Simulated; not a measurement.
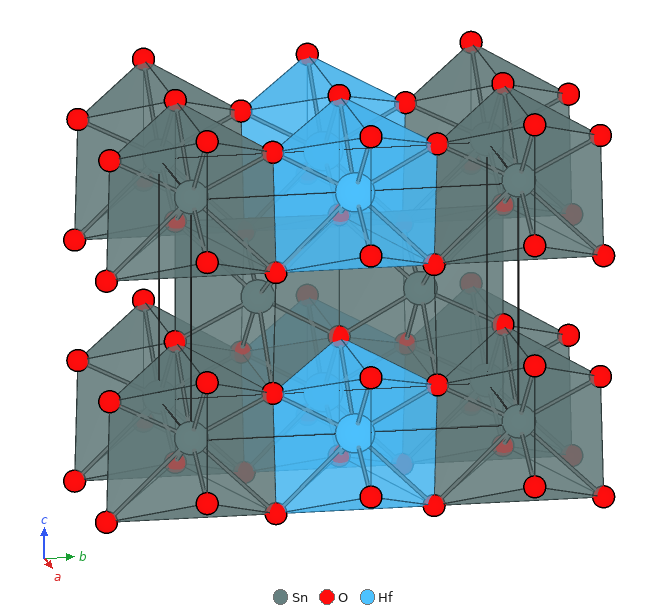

Shown here is a polyhedral view of the crystal, taken slightly off an axis. Thin lines show the conventional unit cell, with boundary atoms drawn in all their periodic places. A few atoms beyond the faces are included.

HfSn3O8, space group Pmm2 (No. 25), a = 3.517 Å, b = 7.206 Å, c = 5.382 Å, α = 90.00°, β = 90.00°, γ = 90.00°. Origin of the cell: a structure type filled with these elements by a generator (whether the compound takes this form wasn't checked). Earlier steps of the study may have refined or changed the cell and positions. The program was used for an electronic-structure calculation on it.

This one geometry was computed with an electronic-structure code (DFT, plane waves, PAW) at five levels of theory: HSE06, r2SCAN, PBE0, PBE with spin-orbit coupling and PBE. It was relaxed beforehand with r2SCAN.

Which level gives the highest pressure at this volume, and what does that say about its equilibrium volume?

Highest: PBE with spin-orbit coupling (7.5 GPa) and PBE (7.6 GPa), which points to the largest equilibrium volume. Lowest, with the smallest volume: HSE06 (-1.6 GPa) and PBE0 (-1.6 GPa). Levels within 0.5 GPa of each other can't be told apart.

How does the band gap change with the level of theory?

PBE: a gap of 1.80 eV, indirect; PBE with spin-orbit coupling: a gap of 1.81 eV, indirect; r2SCAN: a gap of 2.37 eV, indirect; HSE06: a gap of 3.25 eV, indirect; PBE0: a gap of 3.97 eV, indirect.

Collect the results in a table.

| level | cutoff (eV) | k-mesh of the run's cell | gap (eV) | pressure (GPa) |
| --- | --- | --- | --- | --- |
| HSE06 | 420 | 4×2×4 | 3.25 | -1.6 |
| r2SCAN | 500 | 8×4×6 | 2.37 | 0.0 |
| PBE0 | 420 | 4×2×4 | 3.97 | -1.6 |
| PBE with spin-orbit coupling | 420 | 8×4×6 | 1.81 | 7.5 |
| PBE | 420 | 8×4×6 | 1.80 | 7.6 |

Gaps are taken on the k-mesh, the band path or extra points of each run.

Cost: 5 timed runs behind this (inputs of 12 atoms) took 7.7 to 70 s of wall time each (median 19 s), on one NVIDIA H100 GPU, with 2 threads of AMD EPYC 7R13 (Zen 3). Among them: PBE band structure, 7.7 s; r2SCAN single point, 9.5 s; PBE0 single point, 60 s; HSE06 single point, 70 s. The times give a sense of scale, and aren't a controlled comparison. The hosts were shared with other jobs. The program was a development build.
